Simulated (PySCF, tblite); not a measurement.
# C6H10GeN2O: geometry, infrared bands and NMR shifts

Wanted: the infrared bands and NMR shifts of C6H10GeN2O (`C[N](C=O)[Ge@H]([C]#N)[CH]1CC1`), by calculation.

Programs: tblite 0.8.0 and PySCF 2.14.0, with density-fitted response routines of our own. Each step states its level of theory. These are calculated values for one molecule in the gas phase, unless marked as measured. Atoms count from 0, in the outputs and in this text.

### 1 The starting structure

20 atoms, charge 0, multiplicity 1; geometry from: force field or distance geometry start.

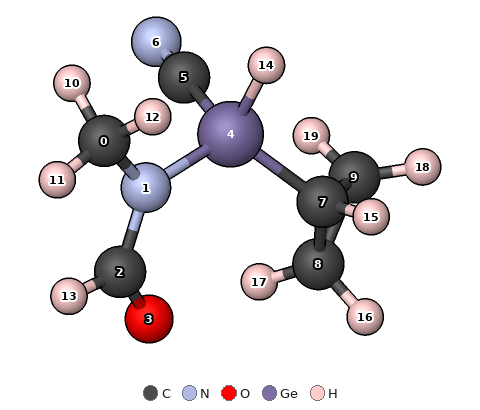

The starting geometry (carbon dark grey, nitrogen light blue, oxygen red, germanium purple, hydrogen pink), atoms numbered.

### 2 Geometry optimisation with GFN2-xTB

What the job is given:

```
{"job": {"kind": "relax", "xc": "GFN2-xTB", "basis": "xTB"}, "charge": 0, "multiplicity": 1}
C     -2.841400     0.778800     0.137700
N     -1.644100    -0.030700    -0.021600
C     -1.810200    -1.430700    -0.215600
O     -0.894300    -2.242100    -0.372600
Ge    -0.017900     0.821600     0.090100
C      0.520400     1.399400    -1.662000
N      0.849500     1.771300    -2.719900
C      1.421800    -0.157200     0.875100
C      2.125200    -1.302000     0.224600
C      2.751500     0.082800     0.172200
H     -2.915000     1.561900    -0.668500
H     -3.761000     0.164500     0.119200
H     -2.752800     1.346400     1.083200
H     -2.835400    -1.813000    -0.257700
H     -0.260400     2.107100     0.969900
H      1.432500    -0.185200     2.002500
H      2.604100    -2.034200     0.931700
H      1.786900    -1.760100    -0.718600
H      3.559200     0.363900     0.861700
H      2.676200     0.568300    -0.834600
```

Run with:

```bash
> OMP_NUM_THREADS=1 python probes_run.py task.json out
```

One launch serves the whole session: the jobs run in the order shown.

Output:

```text
step      E/eV     max force
  0    -807.84438    2.985
  1    -807.87720    9.432
  2    -808.14420    2.501
  3    -808.22452    2.226
  4    -808.28547    0.694
  5    -808.32216    0.688
  6    -808.35608    0.694
  7    -808.39074    0.343
  8    -808.40904    0.334
  9    -808.42847    0.337
 10    -808.44460    0.330
 11    -808.46146    0.300
 12    -808.47699    0.260
 13    -808.49092    0.241
 14    -808.50230    0.229
 15    -808.51185    0.196
 16    -808.51865    0.141
 17    -808.52285    0.135
 18    -808.52608    0.129
 19    -808.52953    0.146
 20    -808.53332    0.135
 21    -808.53686    0.131
 22    -808.53992    0.109
 23    -808.54290    0.117
 24    -808.54603    0.117
 25    -808.54894    0.127
 26    -808.55153    0.128
 27    -808.55424    0.140
 28    -808.55752    0.162
 29    -808.56122    0.132
 30    -808.56454    0.125
 31    -808.56710    0.111
 32    -808.56937    0.111
 33    -808.57170    0.125
 34    -808.57381    0.107
 35    -808.57548    0.098
 36    -808.57693    0.080
 37    -808.57851    0.090
 38    -808.58047    0.125
 39    -808.58266    0.118
 40    -808.58468    0.095
 41    -808.58638    0.091
 42    -808.58797    0.119
 43    -808.58959    0.210
 44    -808.59162    0.143
 45    -808.59420    0.119
 46    -808.59774    0.145
 47    -808.60038    0.185
 48    -808.60391    0.171
 49    -808.60703    0.144
 50    -808.61000    0.275
 51    -808.61224    0.164
 52    -808.61408    0.198
 53    -808.61577    0.102
 54    -808.61775    0.153
 55    -808.61944    0.206
 56    -808.62168    0.222
 57    -808.62378    0.157
 58    -808.62560    0.096
 59    -808.62683    0.105
 60    -808.62787    0.126
 61    -808.62908    0.117
 62    -808.63066    0.084
 63    -808.63238    0.093
 64    -808.63375    0.080
 65    -808.63473    0.088
 66    -808.63566    0.074
 67    -808.63677    0.102
 68    -808.63812    0.103
 69    -808.63955    0.107
 70    -808.64090    0.077
 71    -808.64210    0.073
 72    -808.64314    0.072
 73    -808.64394    0.072
 74    -808.64460    0.076
 75    -808.64529    0.069
 76    -808.64607    0.080
 77    -808.64683    0.065
 78    -808.64753    0.095
 79    -808.64814    0.078
 80    -808.64872    0.060
 81    -808.64920    0.054
 82    -808.64956    0.049
 83    -808.64984    0.053
 84    -808.65016    0.052
 85    -808.65057    0.063
 86    -808.65101    0.052
 87    -808.65139    0.049
 88    -808.65168    0.042
 89    -808.65196    0.041
 90    -808.65229    0.047
 91    -808.65268    0.062
 92    -808.65305    0.071
 93    -808.65332    0.060
 94    -808.65352    0.035
 95    -808.65367    0.028
 96    -808.65382    0.033
 97    -808.65396    0.032
 98    -808.65410    0.035
 99    -808.65422    0.028
100    -808.65433    0.023
101    -808.65447    0.031
102    -808.65466    0.036
103    -808.65487    0.058
104    -808.65509    0.061
105    -808.65531    0.042
106    -808.65551    0.041
107    -808.65566    0.030
108    -808.65573    0.018
109    -808.65577    0.014
110    -808.65581    0.020
111    -808.65587    0.030
112    -808.65596    0.034
113    -808.65604    0.023
114    -808.65609    0.017
115    -808.65612    0.013
116    -808.65615    0.018
117    -808.65619    0.017
118    -808.65622    0.010
119    -808.65624    0.013
120    -808.65626    0.015
121    -808.65629    0.019
122    -808.65633    0.019
123    -808.65637    0.014
124    -808.65640    0.012
125    -808.65644    0.014
126    -808.65648    0.017
127    -808.65653    0.017
128    -808.65660    0.026
129    -808.65670    0.029
130    -808.65685    0.041
131    -808.65704    0.051
132    -808.65724    0.059
133    -808.65737    0.047
134    -808.65749    0.030
135    -808.65763    0.033
136    -808.65801    0.041
137    -808.65829    0.038
138    -808.65861    0.069
139    -808.65889    0.046
140    -808.65915    0.037
141    -808.65942    0.044
142    -808.65971    0.040
143    -808.66006    0.069
144    -808.66040    0.039
145    -808.66070    0.048
146    -808.66098    0.037
147    -808.66130    0.033
148    -808.66157    0.041
149    -808.66168    0.026
150    -808.66178    0.028
151    -808.66184    0.025
152    -808.66195    0.020
153    -808.66211    0.025
154    -808.66227    0.026
155    -808.66243    0.027
156    -808.66261    0.033
157    -808.66285    0.041
158    -808.66275    0.096
159    -808.66331    0.027
160    -808.66347    0.028
161    -808.66382    0.027
162    -808.66399    0.038
163    -808.66448    0.039
164    -808.66484    0.049
165    -808.66505    0.070
166    -808.66549    0.061
167    -808.66579    0.043
168    -808.66618    0.056
169    -808.66634    0.038
170    -808.66648    0.036
171    -808.66679    0.026
172    -808.66689    0.020
173    -808.66699    0.023
174    -808.66704    0.024
175    -808.66707    0.019
176    -808.66711    0.009
```

Along the way: (not every step is listed)

```csv
step,energy from step 0 (eV),largest force (eV/Å)
0,0.0000,2.9847
1,-0.0328,9.4319
2,-0.2998,2.5005
3,-0.3801,2.2261
4,-0.4411,0.6940
5,-0.4778,0.6876
6,-0.5117,0.6942
7,-0.5464,0.3427
8,-0.5647,0.3340
24,-0.7016,0.1167
40,-0.7403,0.0949
56,-0.7773,0.2221
72,-0.7988,0.0722
88,-0.8073,0.0422
104,-0.8107,0.0612
120,-0.8119,0.0152
136,-0.8136,0.0411
152,-0.8176,0.0196
168,-0.8218,0.0558
171,-0.8224,0.0258
172,-0.8225,0.0203
173,-0.8226,0.0230
174,-0.8227,0.0242
175,-0.8227,0.0192
176,-0.8227,0.0086
```

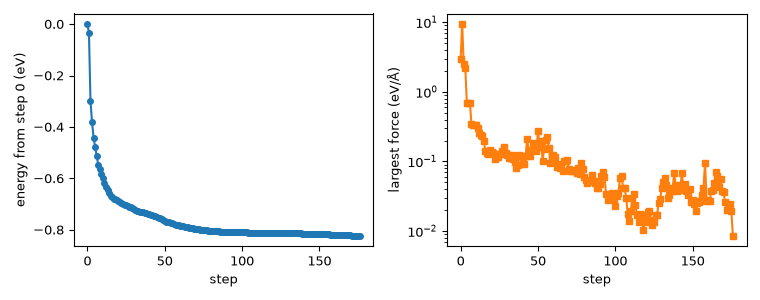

Energy and largest force along the relaxation.

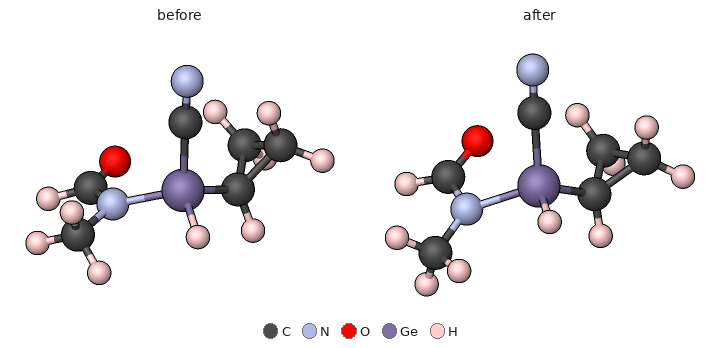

Before and after, at one scale.

Close pairs (by a distance rule), those that changed most:

```csv
bond,before (Å),after (Å),change (Å)
N1–C2,1.423,1.327,-0.096
N1–Ge4,1.839,1.904,+0.065
Ge4–C7,1.910,1.965,+0.055
Ge4–H14,1.577,1.529,-0.048
C8–H16,1.125,1.080,-0.045
C7–H15,1.128,1.084,-0.044
C9–H19,1.120,1.081,-0.039
C0–H10,1.126,1.092,-0.034
```

The next job starts from the end point, and lists it.

### 3 Infrared spectrum with GFN2-xTB

What the job is given:

```
{"job": {"kind": "ir", "xc": "GFN2-xTB", "basis": "xTB"}, "charge": 0, "multiplicity": 1}
C     -2.946572     0.714400     0.507654
N     -1.755119     0.132185    -0.059260
C     -1.736134    -1.050555    -0.661123
O     -0.685446    -1.484067    -1.102054
Ge     0.020944     0.817623    -0.107585
C      0.485562     1.095557    -1.956650
N      0.778351     1.293420    -3.044331
C      1.398305    -0.157744     0.898455
C      2.144693    -1.306028     0.287702
C      2.839671    -0.005428     0.490171
H     -3.731243     0.808938    -0.246257
H     -3.322035     0.110120     1.337183
H     -2.697700     1.707173     0.880410
H     -2.685466    -1.600102    -0.738491
H     -0.246630     2.215860     0.449149
H      1.202257    -0.213631     1.963038
H      2.401413    -2.135430     0.930018
H      1.885699    -1.595312    -0.719624
H      3.579601     0.075235     1.273273
H      3.064702     0.588464    -0.384716
```

Output:

```text
mode    cm-1     km/mol
  1      23.8      0.46
  2      55.6      2.14
  3      64.6      3.44
  4      80.9      2.75
  5      83.2      0.25
  6     102.7      2.41
  7     163.6     26.92
  8     221.5      0.99
  9     230.4      1.67
 10     256.0      6.37
 11     262.3     19.56
 12     305.4     14.76
 13     330.9     14.20
 14     347.3     32.02
 15     443.4     18.99
 16     464.3     33.43
 17     529.0     17.43
 18     636.4     18.85
 19     659.8    174.02
 20     711.1     97.88
 21     805.3      4.47
 22     834.4     11.37
 23     932.7      3.10
 24     958.5      1.21
 25     979.3     14.85
 26    1016.5     19.56
 27    1032.7     64.73
 28    1065.8      2.07
 29    1078.9      1.91
 30    1093.7      1.57
 31    1101.1      0.58
 32    1149.7      0.09
 33    1176.1     43.39
 34    1216.3     10.68
 35    1293.5     10.92
 36    1318.6      3.98
 37    1390.8     38.53
 38    1424.4     46.50
 39    1434.3      1.93
 40    1469.6      7.24
 41    1478.1      1.12
 42    1479.6     13.05
 43    1678.0    454.24
 44    1828.8    427.01
 45    2340.0     42.07
 46    2842.2    153.12
 47    2957.5     29.41
 48    2972.9     39.93
 49    3010.0     12.38
 50    3013.1     27.84
 51    3067.4     16.74
 52    3079.6     16.22
 53    3083.7     23.77
 54    3103.7     29.32
```

Which atoms move in the most intense modes:

```csv
cm⁻¹,km/mol,atoms
660,174.0,H14 86 %
711,97.9,H14 66 %
1033,64.7,"H12 34 %, C0 19 %, C2 19 %, N1 11 %"
1176,43.4,"N1 39 %, C0 23 %"
1424,46.5,"N1 25 %, H12 19 %, H10 15 %, H11 15 %"
1678,454.2,"C2 63 %, O3 32 %"
1829,427.0,H14 99 %
2842,153.1,H13 94 %
```

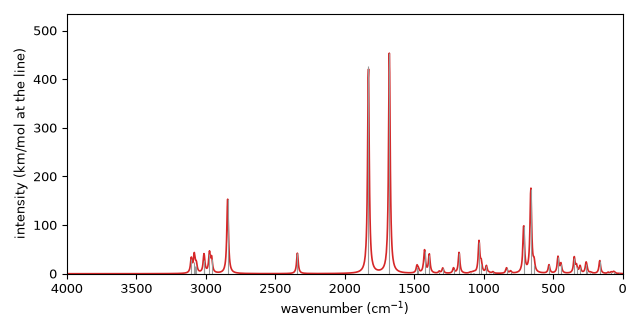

The infrared spectrum from these modes, unscaled. Lines are broadened to a width of 14 cm⁻¹ (Lorentzian).

### 4 Shielding tensors: PBE0/pcSseg-1

The job, as its differences from that of step 3:

```diff
@@ -1,2 +1,2 @@
-{"job": {"kind": "ir", "xc": "GFN2-xTB", "basis": "xTB"}, "charge": 0, "multiplicity": 1}
+{"job": {"kind": "nmr", "xc": "PBE0", "basis": "pcSseg-1"}, "charge": 0, "multiplicity": 1}
 C     -2.946572     0.714400     0.507654
```

Method: GIAO PBE0/pcSseg-1 NMR shielding, non-relativistic, gas phase.

Output:

```text
coarse grid: 78640 points
cycle   1  E = -2495.1319813716  dE =  8.764e-01  |g| = 1.249e+00  |ddm| = 4.219e+00
cycle   2  E = -2494.4210651634  dE =  7.109e-01  |g| = 2.213e+00  |ddm| = 2.411e+00
cycle   3  E = -2495.3004005600  dE = -8.793e-01  |g| = 5.142e-01  |ddm| = 1.966e+00
cycle   4  E = -2495.3471977062  dE = -4.680e-02  |g| = 1.201e-01  |ddm| = 3.796e-01
cycle   5  E = -2495.3491882862  dE = -1.991e-03  |g| = 4.490e-02  |ddm| = 9.629e-02
cycle   6  E = -2495.3495657541  dE = -3.775e-04  |g| = 1.064e-02  |ddm| = 3.349e-02
cycle   7  E = -2495.3495867329  dE = -2.098e-05  |g| = 2.179e-03  |ddm| = 1.009e-02
cycle   8  E = -2495.3495878127  dE = -1.080e-06  |g| = 6.677e-04  |ddm| = 2.598e-03
final grid: 167200 points
cycle   9  E = -2495.3496134297  dE =  8.176e-08  |g| = 1.091e-03  |ddm| = 2.544e-03
cycle  10  E = -2495.3496126875  dE =  7.422e-07  |g| = 2.194e-03  |ddm| = 2.323e-03
cycle  11  E = -2495.3496136814  dE = -9.939e-07  |g| = 2.609e-04  |ddm| = 1.542e-03
cycle  12  E = -2495.3496136964  dE = -1.504e-08  |g| = 3.086e-05  |ddm| = 2.147e-04
cycle  13  E = -2495.3496136966  dE = -1.755e-10  |g| = 1.560e-05  |ddm| = 2.745e-05
converged SCF energy = -2495.3496136966

GIAO shielding tensors (ppm)
atom      isotropic    diamagn.    paramagn.     s11        s22        s33       span
  0 C      156.468     241.768     -85.300    135.916    144.258    189.229     53.312
  1 N      128.800     342.091    -213.291     24.528    134.182    227.689    203.161
  2 C       12.969     248.733    -235.765    -64.631     14.769     88.768    153.399
  3 O     -106.720     405.354    -512.074   -348.697   -209.199    237.737    586.434
  4 Ge    1404.910    2755.946   -1351.035   1230.805   1407.752   1576.173    345.368
  5 C       66.057     264.653    -198.597    -48.821    -44.526    291.517    340.339
  6 N      -89.659     339.210    -428.869   -298.507   -273.756    303.286    601.793
  7 C      180.655     251.692     -71.037    147.457    169.408    225.100     77.643
  8 C      180.078     250.350     -70.272    150.291    177.712    212.231     61.940
  9 C      183.014     256.224     -73.210    155.611    178.235    215.196     59.585
 10 H       28.367      27.158       1.208     23.439     26.052     35.608     12.169
 11 H       28.508      28.354       0.154     23.420     26.387     35.716     12.295
 12 H       28.819      29.064      -0.245     23.669     28.413     34.374     10.705
 13 H       23.303      29.093      -5.790     20.025     23.114     26.771      6.746
 14 H       26.717      29.748      -3.030     20.341     22.161     37.650     17.309
 15 H       31.450      32.948      -1.498     23.666     28.383     42.301     18.634
 16 H       30.842      30.203       0.639     25.094     25.973     41.458     16.364
 17 H       30.299      31.569      -1.270     23.897     28.615     38.385     14.489
 18 H       30.967      30.150       0.817     24.830     26.028     42.044     17.214
 19 H       30.982      31.814      -0.833     24.237     29.551     39.157     14.920
```

Run time: 85 s. Hardware: 1 thread of Intel Xeon Platinum 8488C, shared host; peak memory 1.1 GiB.

Shifts follow as δ = σ(reference) − σ, with reference shieldings (ppm) from runs at the same level and on the same kind of geometry: 1H TMS 31.72, 13C TMS 186.9, 15N NH3 267.7, 17O H2O 336.1, 73Ge GeMe4 1331. The references are single molecules in the gas phase, so shifts against H2O, NH3, PH3, H3PO4 or CFCl3 are not on the usual liquid scales and can be off by tens of ppm. Atoms listed in one row are averaged.

```csv
atoms,environment,σ (ppm),δ (ppm)
C2,amide carbonyl carbon,13.0,174.0
C5,nitrile carbon,66.1,120.9
C0,methyl carbon bonded to N,156.5,30.5
C8,three-membered-ring carbon,180.1,6.8
C7,three-membered-ring carbon,180.7,6.3
C9,three-membered-ring carbon,183.0,3.9
H13,hydrogen on an amide carbonyl carbon,23.30,8.41
H14,"hydrogen on a germanium bonded to 2 C, N",26.72,5.00
"H10, H11, H12",hydrogen on a methyl carbon bonded to N,28.56,3.15
H17,hydrogen on a three-membered-ring carbon,30.30,1.42
H16,hydrogen on a three-membered-ring carbon,30.84,0.88
H18,hydrogen on a three-membered-ring carbon,30.97,0.75
H19,hydrogen on a three-membered-ring carbon,30.98,0.74
H15,hydrogen on a three-membered-ring carbon,31.45,0.27
N6,nitrile nitrogen,-89.7,357.4
N1,amide-type nitrogen,128.8,138.9
O3,amide-type carbonyl oxygen,-106.7,442.8
Ge4,"germanium bonded to 2 C, N, H",1405,-74
```

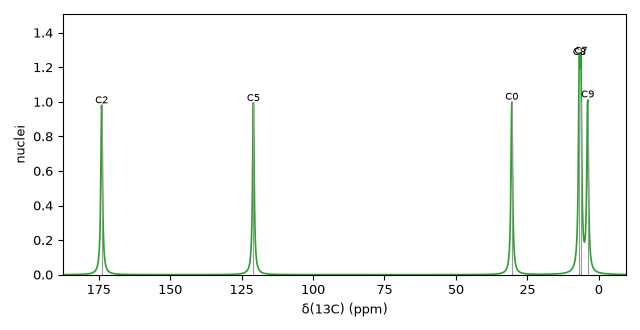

13C lines at the computed shifts, without couplings. Lines are broadened to a width of 0.68 ppm (Lorentzian).

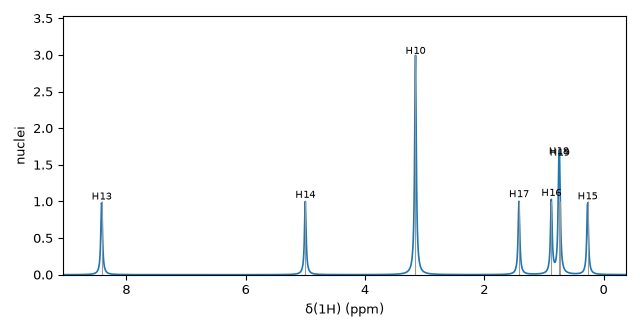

1H lines at the computed shifts, without couplings. Lines are broadened to a width of 0.03 ppm (Lorentzian).

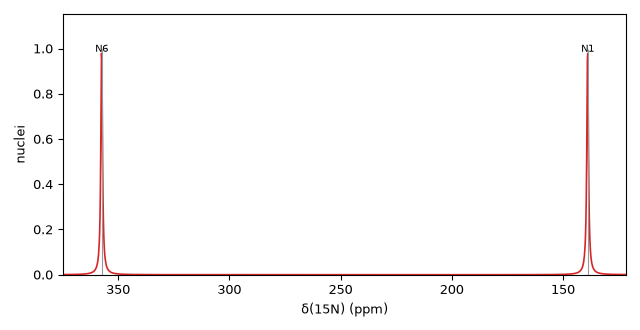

15N lines at the computed shifts, without couplings. Lines are broadened to a width of 0.87 ppm (Lorentzian).

The run also stored atomic charges by several schemes (e):

```csv
atoms,Mulliken,IAO,Hirshfeld,ESP fit
C0,-0.05,-0.31,-0.06,-0.42
N1,-0.86,-0.39,-0.13,0.03
C2,0.48,0.30,0.13,0.28
O3,-0.46,-0.49,-0.25,-0.48
Ge4,1.04,0.88,0.46,0.04
C5,-0.18,-0.13,-0.03,0.37
N6,-0.24,-0.20,-0.21,-0.44
C7,-0.57,-0.38,-0.12,-0.04
C8,-0.15,-0.27,-0.08,-0.30
C9,-0.19,-0.28,-0.09,-0.33
```

Mulliken charges:

C0 -0.05; N1 -0.86; C2 0.48; O3 -0.46; Ge4 1.04; C5 -0.18; N6 -0.24; C7 -0.57; C8 -0.15; C9 -0.19; H10 0.13; H11 0.12; H12 0.12; H13 0.09; H14 0.02; H15 0.13; H16 0.13; H17 0.16; H18 0.13; H19 0.14

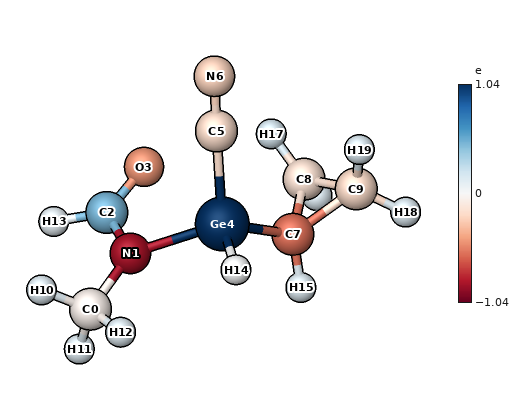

Mulliken charges, as colours on the atoms.

Mayer bond orders: C0–N1 0.93, N1–C2 1.19, C2–O3 1.75, N1–Ge4 0.64, Ge4–C5 0.77, C5–N6 2.96, Ge4–C7 0.91, C7–C8 0.93, C8–C9 0.98, C9–C7 0.93.

Ring of atoms C7, C8, C9: NICS(0) -44.0, NICS(1) -8.4, NICS(1)zz -23.6 ppm (means of both faces).

In rings of three or four atoms NICS is ruled by the nearby σ bonds, so it says little on aromaticity.

### 5 Results

```
                                                              quantity                                               value
                             strongest single infrared mode (GFN2-xTB)                               1678 cm⁻¹, 454 km/mol
                                          zero-point energy (GFN2-xTB)                                       92.5 kcal/mol
                                13C shifts against TMS (PBE0/pcSseg-1)               174.0, 120.9, 30.5, 6.8, 6.3, 3.9 ppm
1H shifts against TMS (PBE0/pcSseg-1, means over atoms taken as alike)  8.41, 5.00, 3.15, 1.42, 0.88, 0.75, 0.74, 0.27 ppm
                                15N shifts against NH3 (PBE0/pcSseg-1)                                    357.4, 138.9 ppm
                                17O shifts against H2O (PBE0/pcSseg-1)                                           442.8 ppm
                             73Ge shifts against GeMe4 (PBE0/pcSseg-1)                                             -74 ppm
```

What this shows: Relaxing lowered the energy by 0.823 eV in 176 steps; the close pair that moved most is N1–C2, from 1.423 to 1.327 Å. No mode is imaginary among the 54: a minimum at this level. The strongest single mode, at 1678 cm⁻¹, moves mainly C2 and O3. Unscaled tight-binding wavenumbers are off by several per cent, some by more. Its intensities can rank the bands wrongly. C2 (amide carbonyl carbon) lies farthest downfield among carbon, at 174.0 ppm; it is a carbonyl in resonance with an O or N lone pair, the region of acids, esters and amides. Spin-orbit coupling is left out, which matters for shieldings and couplings at and beside the heavy atoms.
